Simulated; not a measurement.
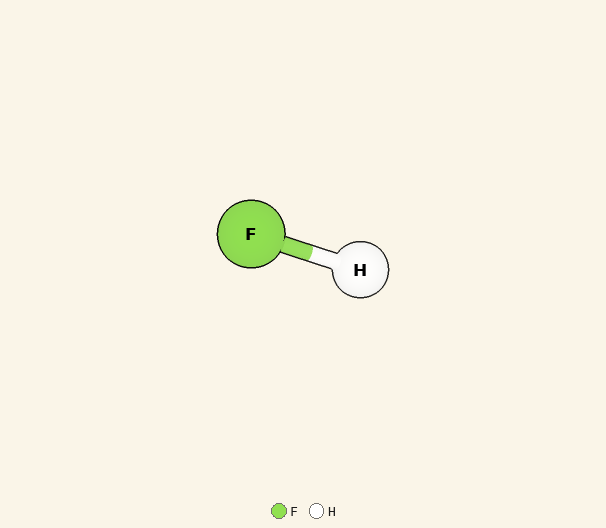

Computed geometry: PBE0-D4/def2-TZVP optimisation. No frequency run is at hand to confirm it as a minimum. Method: RHF-CCSD(T), frozen core/def2-TZVPPD.

What does the calculation give?

The species is HF.
- T1 diagnostic: 0.010

Timing: the CCSD(T)/def2-TZVPPD run behind this (2 atoms in its input) took 2.3 s of wall time on one NVIDIA H100 GPU, with 2 threads (processor not recorded). The GPU was shared with other jobs. The program was a development build.
